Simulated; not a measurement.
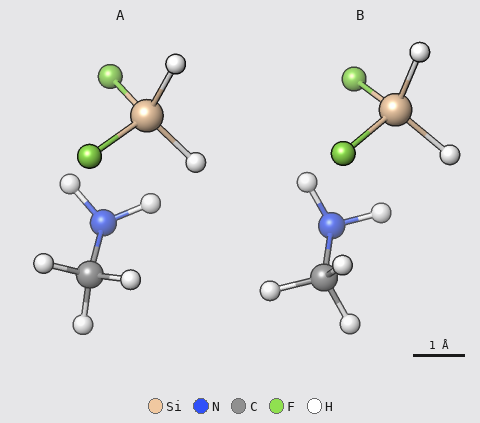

Two geometries of CH$_{7}$F$_{2}$NSi, drawn at one scale. One is the start of a relaxation, the other its converged end. Style: ball-and-stick. Shown from a free direction.

Theory: RKS PBE-D4/def2-SVP. (no spin polarisation; force threshold 0.03 eV/Å; at most 50 steps)

Question: Which geometry has the lower energy?

Answer: Structure B is the relaxed one. The run was meant to prepare an end point of a later path (reaction) calculation, from a guessed geometry; whether the relaxed structure still is that end point isn't judged here. The largest move after the best rigid fit is that of an H atom, 0.81 Å. Largest moves by element: H 0.81 Å, F 0.33 Å, N 0.25 Å, Si 0.23 Å, C 0.14 Å. Among the contacts that change: H–Si 1.449 → 1.493 Å, C–H 1.112 → 1.118 Å, H–N 1.021 → 1.026 Å. Among the angles between lasting bonds that change: N–C–H 112.9° → 116.7°, N–C–H 111.5° → 109.4°, N–C–H 111.7° → 109.7°. Among other motions, groups turn about C–N by about 55°. Over 14 accepted moves (15 points after the start) the energy falls by 0.154 eV. Largest force component: 0.61 eV/Å at the start, 0.025 eV/Å at the end. The line search rejected the trial step at point 7 of the run, counted from 0. Cost: 38 s on 2 threads of Arm Neoverse V1, on a shared host, peak memory 0.15 GiB.
